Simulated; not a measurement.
## Run report: TiSn3O8, geometry relaxation (part 1 of 3)

- system: TiSn3O8 (Pmm2, 12 atoms in the cell)
- method: DFT, r2SCAN, plane waves, PAW, no spin polarisation

The structure was built on a prototype by a generator; it need not be a known phase. The geometry comes from this level: PBE.

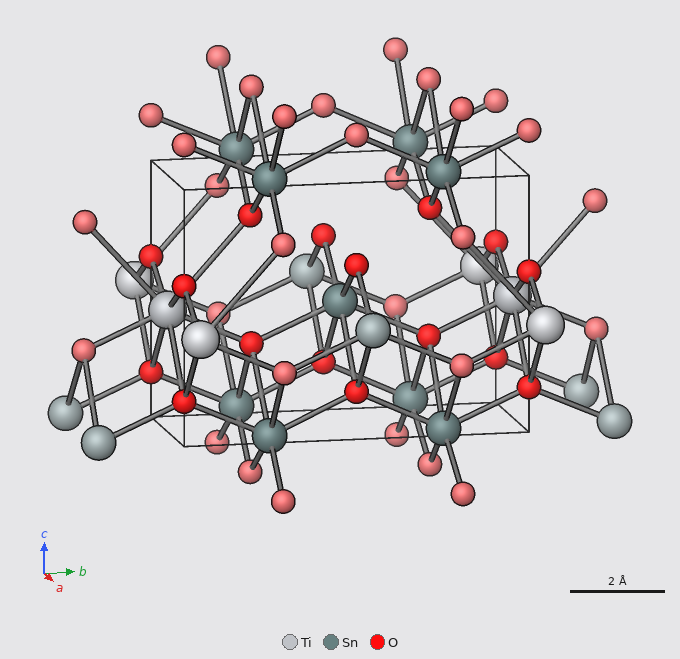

Figure 1. The structure as given in the input (ball-and-stick view of the cell of the calculation, seen slightly off an axis; neighbours outside the cell are drawn fainter). An atom can appear more than once, as a periodic image.

**Input file**
```yaml
crystal:
  lattice:
    - [3.3369774191, 0.0, 0.0]
    - [0.0, 7.5351808366, 0.0]
    - [0.0, 0.0, 5.5861909148]
  atoms:
    - { symbol: Ti, position: [0.5, 0.0, 0.4749070244] }
    - { symbol: Sn, position: [0.0, 0.7521221199, 0.0287019596] }
    - { symbol: O, position: [0.5, 0.7570210974, 0.3300714002] }
    - { symbol: O, position: [0.0, 0.0, 0.1755504115] }
    - { symbol: O, position: [0.0, 0.0, 0.6251996742] }
    - { symbol: O, position: [0.5, 0.7605982619, 0.8304261716] }
    - { symbol: Sn, position: [0.5, 0.5, 0.4815066578] }
    - { symbol: Sn, position: [0.0, 0.2478778801, 0.0287019596] }
    - { symbol: O, position: [0.5, 0.2429789026, 0.3300714002] }
    - { symbol: O, position: [0.0, 0.5, 0.1858392163] }
    - { symbol: O, position: [0.0, 0.5, 0.6785979528] }
    - { symbol: O, position: [0.5, 0.2394017381, 0.8304261716] }
kpoints:
  mp_grid: { grid: [8, 4, 4] }
hamiltonian:
  xc: r2scan
scf:
  occupations: { method: fermi_dirac, width: 0.02 }
relax:
  f_tol: 0.005
  cell: {}
output:
  write_density: true
  write_potential: true
  elf: true
  volumetric_format: npy
```

Machine: 1 × NVIDIA H100 80GB HBM3, 2 threads of AMD EPYC (Zen 3), 144 GiB of memory available, shared host.

**Log**
```
Engine: dft, x86_64-unknown-linux-gnu
Pseudopotentials: kind: paw
Pseudopotential: Ti, paw, valence charge 12, recommended cutoff 500 eV (meta_gga), Ti.paw
Pseudopotential: Sn, paw, valence charge 14, recommended cutoff 500 eV (meta_gga), Sn.paw
Pseudopotential: O, paw, valence charge 6, recommended cutoff 500 eV (meta_gga), O.paw
Functional definition: r2SCAN
  parameter k0 = 0.174
  parameter k1 = 0.065
  parameter a1 = 4.9479
  exchange = r2scan_x(k0 = k0, k1 = k1, a1 = a1)
  correlation = r2scan_c
Crystal: 12 atoms, lattice volume = 140.463 Å³
Basis set: ecut = 500 eV, 3519 PW (Γ), exchange–correlation on 100×240×180 points (64 copies of the dense FFT grid, shifted against one another)
Bands: 63, of which v1, the nominal top of the filled ones, is band 51 counted from 1 (50 counted from 0)
Symmetry: 4 space group operations
Space group: Pmm2 (ITA 25), of the structure as read, at distance tolerance 5.2e-5 Å
k-points: 45 of 128 (time reversal used)
Non-local potential: Ti, projectors of the file, l = 0: 3, l = 1: 2, l = 2: 3, l = 3: 1
Non-local potential: Sn, projectors of the file, l = 0: 2, l = 1: 2, l = 2: 2, l = 3: 2
Non-local potential: O, projectors of the file, l = 0: 2, l = 1: 2, l = 2: 1
PAW form: soft (Blöchl's): semilocal exchange-correlation on the pseudo side does not see the compensation charge
PAW frozen core: Ti, regenerated for the run's functional (the file was generated under x = pbe(κ = 0.804, μ = 0.2195149727645171), c = pbe(β = 0.06672455060314922))
PAW frozen core: Sn, regenerated for the run's functional (the file was generated under x = pbe(κ = 0.804, μ = 0.2195149727645171), c = pbe(β = 0.06672455060314922))
PAW frozen core: O, regenerated for the run's functional (the file was generated under x = pbe(κ = 0.804, μ = 0.2195149727645171), c = pbe(β = 0.06672455060314922))
PAW one-centre angular grid: Ti, 590 points (default); XC on 160 Gauss nodes
PAW one-centre angular grid: Sn, 590 points (default); XC on 249 of its mesh's 2787 points in the sphere
PAW one-centre angular grid: O, 302 points (default); XC on 160 Gauss nodes
Initial density: superposition of atomic densities (neutral atoms: chi_scale 0, normalization atom), corrected by the library's trained network
Initial wavefunctions: pseudopotential atomic-orbital guess
Functional: x = r2scan, c = r2scan; τ floored in thin density (d = 2e-4 eV/Å³)
SCF iter   1: F=—  HF=-25172.639866 eV  |F-HF|=—  |Δ(HF+E_count)|=         —  Δρ=1.68e-2  dr2=4.46e-1  dr2_τ=5.47e-1  ethr=1.77e-3  ⟨swp⟩=6.1  Hψ=11010  notcnv=0  defer=4
preconditioner: auto → Resta (q_TF=auto, 2.587 Å⁻¹)  ε∞=4.1  [insulator: Δε(μ)=2.197 eV  Ē_g=17.363 eV  σ=0.020 eV  W_gap=1.00  n_scr=44 (ndim 8)  ℏωp=30.4 eV  f_vac=0.028  D(μ)=0.00/eV (n_scr^D=0)  ε∞_Penn≈4.1]
SCF iter   2: F=—  HF=-25172.806681 eV  |F-HF|=—  |Δ(HF+E_count)|=   1.67e-1  Δρ=1.07e-2  dr2=1.20e-1  dr2_τ=2.62e-2  ethr=4.37e-4  ⟨swp⟩=3.0  Hψ=6167  notcnv=0  defer=180
SCF iter   3: F=—  HF=-25172.794110 eV  |F-HF|=—  |Δ(HF+E_count)|=   1.26e-2  Δρ=4.68e-3  dr2=2.04e-2  dr2_τ=1.38e-3  ethr=1.17e-4  ⟨swp⟩=2.2  Hψ=4279  notcnv=0  defer=180
SCF iter   4: F=—  HF=-25172.793050 eV  |F-HF|=—  |Δ(HF+E_count)|=   1.06e-3  Δρ=1.72e-3  dr2=3.21e-3  dr2_τ=5.12e-4  ethr=2.00e-5  ⟨swp⟩=2.0  Hψ=4086  notcnv=0  defer=180
SCF iter   5: F=—  HF=-25172.792485 eV  |F-HF|=—  |Δ(HF+E_count)|=   5.66e-4  Δρ=4.18e-4  dr2=1.85e-4  dr2_τ=2.36e-5  ethr=3.14e-6  ⟨swp⟩=2.0  Hψ=4477  notcnv=0  defer=180
SCF iter   6: F=—  HF=-25172.792144 eV  |F-HF|=—  |Δ(HF+E_count)|=   3.40e-4  Δρ=1.39e-4  dr2=2.42e-5  dr2_τ=3.29e-6  ethr=1.82e-7  ⟨swp⟩=2.0  Hψ=3797  notcnv=0  defer=180
SCF iter   7: F=—  HF=-25172.792493 eV  |F-HF|=—  |Δ(HF+E_count)|=   3.49e-4  Δρ=5.39e-5  dr2=5.10e-6  dr2_τ=3.06e-7  ethr=2.38e-8  ⟨swp⟩=2.1  Hψ=3874  notcnv=0  defer=180
SCF iter   8: F=—  HF=-25172.792493 eV  |F-HF|=—  |Δ(HF+E_count)|=   1.76e-7  Δρ=1.77e-5  dr2=4.39e-7  dr2_τ=6.32e-8  ethr=5.00e-9  ⟨swp⟩=2.0  Hψ=3945  notcnv=0  defer=180
SCF iter   9: F=-25172.792493 eV  HF=-25172.792493 eV  |F-HF|=2.11e-8  |Δ(HF+E_count)|=   2.14e-8  Δρ=7.29e-6  dr2=7.99e-8  dr2_τ=4.90e-9  ethr=9.80e-11  ⟨swp⟩=11.6  Hψ=26999  notcnv=0
SCF 1 converged in 9 iterations: F = -25172.792493 eV  dr2 = 7.99e-8
  greatest PAW one-centre occupation: 0.999 electrons in one spin orbital (limit 2), on the Ti atom at site 0 (counted from 0), in its partial waves of l = 0
relax step   1: F+E_penalty+E_count = -25172.79249314 eV  Δ(F+E_penalty+E_count) = +0.000e0 eV  max|allowed force component| = 4.104e-1 eV/Å  Δτ_max = 0.0000 Å  P = -7.345 GPa  Ω = 140.463 Å³  (9 SCF iters, dr2 threshold 1.00e-7 eV, accepted)
Crystal: 12 atoms, lattice volume = 133.395 Å³
Basis set: ecut = 500 eV, 3385 PW (Γ), exchange–correlation on 100×240×180 points (64 copies of the dense FFT grid, shifted against one another)
Initial density: handed on by an earlier stage of this run
Initial wavefunctions: those handed on with the density
iter 1 solved again at ethr=7.32e-5 eV; its pass at ethr=3.10e-3 eV (dr2=7.47e-2 eV) is discarded
SCF iter   1: F=—  HF=-25172.851590 eV  |F-HF|=—  |Δ(HF+E_count)|=         —  Δρ=8.64e-3  dr2=7.37e-2  dr2_τ=4.33e-1  ethr=7.32e-5  ⟨swp⟩=4.1  Hψ=12993  notcnv=0  defer=1
preconditioner: auto → Resta (q_TF=auto, 2.609 Å⁻¹)  ε∞=4.1  [insulator: Δε(μ)=2.507 eV  Ē_g=17.579 eV  σ=0.020 eV  W_gap=1.00  n_scr=44 (ndim 8)  ℏωp=31.2 eV  f_vac=0.019  D(μ)=0.00/eV (n_scr^D=0)  ε∞_Penn≈4.1]
SCF iter   2: F=—  HF=-25172.930575 eV  |F-HF|=—  |Δ(HF+E_count)|=   7.90e-2  Δρ=4.49e-3  dr2=2.08e-2  dr2_τ=1.79e-3  ethr=7.23e-5  ⟨swp⟩=3.5  Hψ=5954  notcnv=0  defer=92
SCF iter   3: F=—  HF=-25172.930271 eV  |F-HF|=—  |Δ(HF+E_count)|=   3.05e-4  Δρ=2.54e-3  dr2=7.46e-3  dr2_τ=8.00e-4  ethr=2.04e-5  ⟨swp⟩=2.2  Hψ=5432  notcnv=0  defer=92
SCF iter   4: F=—  HF=-25172.929356 eV  |F-HF|=—  |Δ(HF+E_count)|=   9.15e-4  Δρ=8.54e-4  dr2=7.45e-4  dr2_τ=8.53e-5  ethr=7.31e-6  ⟨swp⟩=2.0  Hψ=4448  notcnv=0  defer=92
SCF iter   5: F=—  HF=-25172.929558 eV  |F-HF|=—  |Δ(HF+E_count)|=   2.03e-4  Δρ=2.71e-4  dr2=1.17e-4  dr2_τ=1.04e-5  ethr=7.31e-7  ⟨swp⟩=2.0  Hψ=4011  notcnv=0  defer=92
SCF iter   6: F=—  HF=-25172.929554 eV  |F-HF|=—  |Δ(HF+E_count)|=   4.02e-6  Δρ=1.12e-4  dr2=1.45e-5  dr2_τ=1.93e-6  ethr=1.15e-7  ⟨swp⟩=2.0  Hψ=4068  notcnv=0  defer=92
SCF iter   7: F=—  HF=-25172.929556 eV  |F-HF|=—  |Δ(HF+E_count)|=   1.08e-6  Δρ=4.93e-5  dr2=2.65e-6  dr2_τ=3.72e-7  ethr=1.42e-8  ⟨swp⟩=2.0  Hψ=4102  notcnv=0  defer=92
SCF iter   8: F=-25172.929556 eV  HF=-25172.929556 eV  |F-HF|=5.35e-8  |Δ(HF+E_count)|=   3.47e-8  Δρ=1.36e-5  dr2=1.88e-7  dr2_τ=1.70e-8  ethr=1.18e-9  ⟨swp⟩=10.2  Hψ=22984  notcnv=0
SCF 2 converged in 8 iterations: F = -25172.929556 eV  dr2 = 1.88e-7
[... from here on the iterations of each SCF are left out, up to the last one ...]
relax step   2: F+E_penalty+E_count = -25172.92955564 eV  Δ(F+E_penalty+E_count) = -1.371e-1 eV  max|allowed force component| = 1.789e-1 eV/Å  Δτ_max = 0.0515 Å  P = +0.784 GPa  Ω = 133.395 Å³  energy of the carried Pulay correction = +3.818e-3 eV  (8 SCF iters, dr2 threshold 1.20e-6 eV, accepted)
Crystal: 12 atoms, lattice volume = 134.023 Å³
Basis set: ecut = 500 eV, 3409 PW (Γ), exchange–correlation on 100×240×180 points (64 copies of the dense FFT grid, shifted against one another)
preconditioner: auto → Resta (q_TF=auto, 2.607 Å⁻¹)  ε∞=4.2  [insulator: Δε(μ)=2.500 eV  Ē_g=17.509 eV  σ=0.020 eV  W_gap=1.00  n_scr=44 (ndim 8)  ℏωp=31.1 eV  f_vac=0.026  D(μ)=0.00/eV (n_scr^D=0)  ε∞_Penn≈4.2]
SCF 3 converged in 7 iterations: F = -25172.935931 eV  dr2 = 6.81e-8
relax step   3: F+E_penalty+E_count = -25172.93593071 eV  Δ(F+E_penalty+E_count) = -6.375e-3 eV  max|allowed force component| = 1.084e-1 eV/Å  Δτ_max = 0.0168 Å  P = +0.121 GPa  Ω = 134.023 Å³  energy of the carried Pulay correction = +3.471e-3 eV  (7 SCF iters, dr2 threshold 1.20e-6 eV, accepted)
Crystal: 12 atoms, lattice volume = 133.882 Å³
Basis set: ecut = 500 eV, 3405 PW (Γ), exchange–correlation on 100×240×180 points (64 copies of the dense FFT grid, shifted against one another)
preconditioner: auto → Resta (q_TF=auto, 2.607 Å⁻¹)  ε∞=4.2  [insulator: Δε(μ)=2.498 eV  Ē_g=17.517 eV  σ=0.020 eV  W_gap=1.00  n_scr=44 (ndim 8)  ℏωp=31.1 eV  f_vac=0.025  D(μ)=0.00/eV (n_scr^D=0)  ε∞_Penn≈4.2]
SCF 4 converged in 6 iterations: F = -25172.939562 eV  dr2 = 2.35e-7
  Residual-converged pass: ⟨swp⟩=1.0  Hψ=3015  notcnv=0  max |occ|·‖R‖ = 7.1e-9 eV (tolerance 1.0e-8 eV)  dr2=2.35e-7  dr2_τ=2.64e-8  dr2_onsite=1.14e-8  max |Δocc| = 0.0e0
relax step   4: F+E_penalty+E_count = -25172.93956220 eV  Δ(F+E_penalty+E_count) = -3.631e-3 eV  max|allowed force component| = 5.709e-2 eV/Å  Δτ_max = 0.0077 Å  P = +0.005 GPa  Ω = 133.882 Å³  energy of the carried Pulay correction = +3.549e-3 eV  (6 SCF iters, dr2 threshold 8.87e-7 eV, accepted)
Crystal: 12 atoms, lattice volume = 133.089 Å³
Basis set: ecut = 500 eV, 3377 PW (Γ), exchange–correlation on 100×240×180 points (64 copies of the dense FFT grid, shifted against one another)
preconditioner: auto → Resta (q_TF=auto, 2.610 Å⁻¹)  ε∞=4.2  [insulator: Δε(μ)=2.497 eV  Ē_g=17.526 eV  σ=0.020 eV  W_gap=1.00  n_scr=44 (ndim 8)  ℏωp=31.2 eV  f_vac=0.023  D(μ)=0.00/eV (n_scr^D=0)  ε∞_Penn≈4.2]
SCF 5 converged in 7 iterations: F = -25172.947228 eV  dr2 = 2.75e-7
relax step   5: F+E_penalty+E_count = -25172.94722786 eV  Δ(F+E_penalty+E_count) = -7.666e-3 eV  max|allowed force component| = 5.774e-2 eV/Å  Δτ_max = 0.0292 Å  P = -0.005 GPa  Ω = 133.089 Å³  energy of the carried Pulay correction = +3.988e-3 eV  (7 SCF iters, dr2 threshold 9.27e-7 eV, accepted)
Crystal: 12 atoms, lattice volume = 132.601 Å³
Basis set: ecut = 500 eV, 3365 PW (Γ), exchange–correlation on 100×240×180 points (64 copies of the dense FFT grid, shifted against one another)
preconditioner: auto → Resta (q_TF=auto, 2.612 Å⁻¹)  ε∞=4.2  [insulator: Δε(μ)=2.513 eV  Ē_g=17.534 eV  σ=0.020 eV  W_gap=1.00  n_scr=44 (ndim 8)  ℏωp=31.3 eV  f_vac=0.023  D(μ)=0.00/eV (n_scr^D=0)  ε∞_Penn≈4.2]
SCF 6 converged in 7 iterations: F = -25172.949604 eV  dr2 = 2.69e-7
relax step   6: F+E_penalty+E_count = -25172.94960448 eV  Δ(F+E_penalty+E_count) = -2.377e-3 eV  max|allowed force component| = 6.791e-2 eV/Å  Δτ_max = 0.0216 Å  P = +0.129 GPa  Ω = 132.601 Å³  energy of the carried Pulay correction = +4.260e-3 eV  (7 SCF iters, dr2 threshold 3.77e-7 eV, accepted)
Crystal: 12 atoms, lattice volume = 132.715 Å³
Basis set: ecut = 500 eV, 3373 PW (Γ), exchange–correlation on 100×240×180 points (64 copies of the dense FFT grid, shifted against one another)
preconditioner: auto → Resta (q_TF=auto, 2.611 Å⁻¹)  ε∞=4.2  [insulator: Δε(μ)=2.521 eV  Ē_g=17.533 eV  σ=0.020 eV  W_gap=1.00  n_scr=44 (ndim 8)  ℏωp=31.3 eV  f_vac=0.024  D(μ)=0.00/eV (n_scr^D=0)  ε∞_Penn≈4.2]
SCF 7 converged in 6 iterations: F = -25172.950409 eV  dr2 = 1.86e-7
relax step   7: F+E_penalty+E_count = -25172.95040913 eV  Δ(F+E_penalty+E_count) = -8.047e-4 eV  max|allowed force component| = 1.666e-2 eV/Å  Δτ_max = 0.0091 Å  P = +0.015 GPa  Ω = 132.715 Å³  energy of the carried Pulay correction = +4.196e-3 eV  (6 SCF iters, dr2 threshold 5.06e-7 eV, accepted)
Crystal: 12 atoms, lattice volume = 132.696 Å³
Basis set: ecut = 500 eV, 3389 PW (Γ), exchange–correlation on 100×240×180 points (64 copies of the dense FFT grid, shifted against one another)
preconditioner: auto → Resta (q_TF=auto, 2.611 Å⁻¹)  ε∞=4.2  [insulator: Δε(μ)=2.515 eV  Ē_g=17.530 eV  σ=0.020 eV  W_gap=1.00  n_scr=44 (ndim 8)  ℏωp=31.3 eV  f_vac=0.023  D(μ)=0.00/eV (n_scr^D=0)  ε∞_Penn≈4.2]
SCF 8 converged in 6 iterations: F = -25172.950457 eV  dr2 = 1.25e-8
relax step   8: F+E_penalty+E_count = -25172.95045707 eV  Δ(F+E_penalty+E_count) = -4.795e-5 eV  max|allowed force component| = 1.628e-2 eV/Å  Δτ_max = 0.0026 Å  P = -0.040 GPa  Ω = 132.696 Å³  energy of the carried Pulay correction = +4.207e-3 eV  (6 SCF iters, dr2 threshold 2.53e-8 eV, accepted)
Crystal: 12 atoms, lattice volume = 132.691 Å³
Basis set: ecut = 500 eV, 3381 PW (Γ), exchange–correlation on 100×240×180 points (64 copies of the dense FFT grid, shifted against one another)
preconditioner: auto → Resta (q_TF=auto, 2.611 Å⁻¹)  ε∞=4.2  [insulator: Δε(μ)=2.517 eV  Ē_g=17.534 eV  σ=0.020 eV  W_gap=1.00  n_scr=44 (ndim 8)  ℏωp=31.3 eV  f_vac=0.024  D(μ)=0.00/eV (n_scr^D=0)  ε∞_Penn≈4.2]
SCF 9 converged in 6 iterations: F = -25172.950474 eV  dr2 = 6.37e-9
relax step   9: F+E_penalty+E_count = -25172.95047449 eV  Δ(F+E_penalty+E_count) = -1.742e-5 eV  max|allowed force component| = 9.199e-3 eV/Å  Δτ_max = 0.0013 Å  P = +0.008 GPa  Ω = 132.691 Å³  energy of the carried Pulay correction = +4.210e-3 eV  (6 SCF iters, dr2 threshold 1.66e-8 eV, accepted)
Crystal: 12 atoms, lattice volume = 132.690 Å³
preconditioner: auto → Resta (q_TF=auto, 2.611 Å⁻¹)  ε∞=4.2  [insulator: Δε(μ)=2.518 eV  Ē_g=17.533 eV  σ=0.020 eV  W_gap=1.00  n_scr=44 (ndim 8)  ℏωp=31.3 eV  f_vac=0.023  D(μ)=0.00/eV (n_scr^D=0)  ε∞_Penn≈4.2]
SCF 10 converged in 6 iterations: F = -25172.950482 eV  dr2 = 9.75e-10
relax step  10: F+E_penalty+E_count = -25172.95048172 eV  Δ(F+E_penalty+E_count) = -7.223e-6 eV  max|allowed force component| = 3.119e-3 eV/Å  Δτ_max = 0.0005 Å  P = +0.008 GPa  Ω = 132.690 Å³  energy of the carried Pulay correction = +4.210e-3 eV  (6 SCF iters, dr2 threshold 5.29e-9 eV, accepted)
Basis set: ecut = 500 eV, 3381 PW (Γ), exchange–correlation on 100×216×160 points (64 copies of the dense FFT grid, shifted against one another)
Initial wavefunctions: pseudopotential atomic-orbital guess (no wavefunctions were taken with the density)
iter 1 solved again at ethr=9.07e-8 eV; its pass at ethr=3.10e-3 eV (dr2=9.25e-5 eV) is discarded
```

The r2SCAN relaxation behind this (12 atoms in its input) took 15 s of wall time on one NVIDIA H100 GPU, with 2 threads of AMD EPYC 7R13 (Zen 3). The machine was shared, and the program was a development build.
